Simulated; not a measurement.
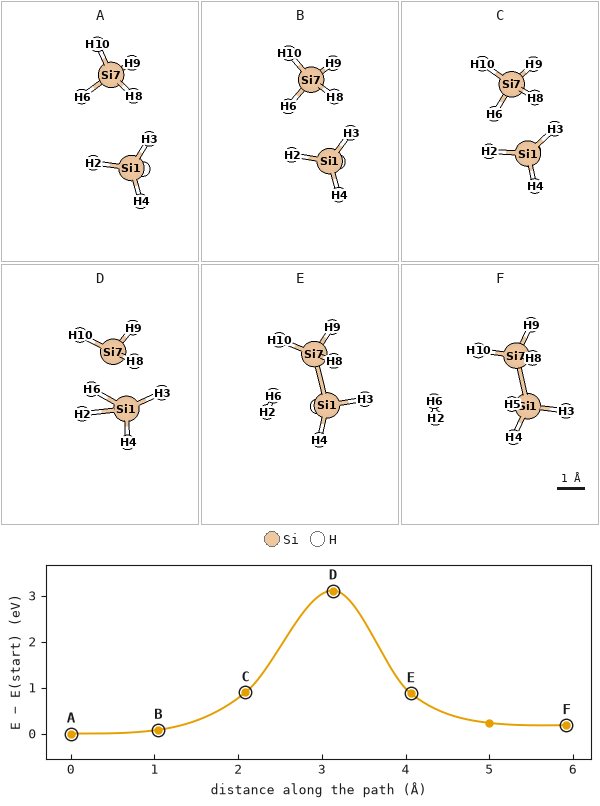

A nudged-elastic-band calculation for Si$_{2}$H$_{8}$, made up of SiH₄ and SiH4. Images are numbered from 0 (start) to 6 (end). Frames A to F are images 0, 1, 2, 3, 4, 6. The picture is a ball-and-stick view, seen from a free direction.

All numbers below come from an electronic-structure code, RKS PBE0-D4/def2-SVP. Settings: 5 movable images; climbing image.

> Read off the barrier and say what moves.

The highest point, image 3, lies 3.11 eV above the start and 2.93 eV above the end; the end is at +0.18 eV relative to the start. Breaking: H6–Si7 (1.48 → 1.88 at the top → 3.75 Å), Si1–H2 (1.48 → 1.72 at the top → 3.59 Å). Forming: H2–H6 (3.10 → 1.16 at the top → 0.75 Å), Si1–Si7 (4.30 → 2.64 at the top → 2.34 Å). The band converged in 17 iterations. The largest component of the band force went from 4.2 to 0.023 eV/Å. The climbing image converged on the top of the path. The largest force component is 0.15 eV/Å at the start and 0.53 eV/Å at the end; unless such forces sit on atoms held in place, that end is no minimum, and the barrier measured from it can be far off.

Limits of the set-up: the start holds two separate molecules, 3.0 Å apart at their closest, whose relative position is a soft coordinate.

Timing: the run behind this (10 atoms in its input) took 2 min of wall time on 2 threads of Arm Neoverse V2. The command was `dft run in.yaml --threads 2 --pin off --events-out ev --progress --plain --max-ram 4352MiB`. The host was shared with other jobs. The program was a development build.
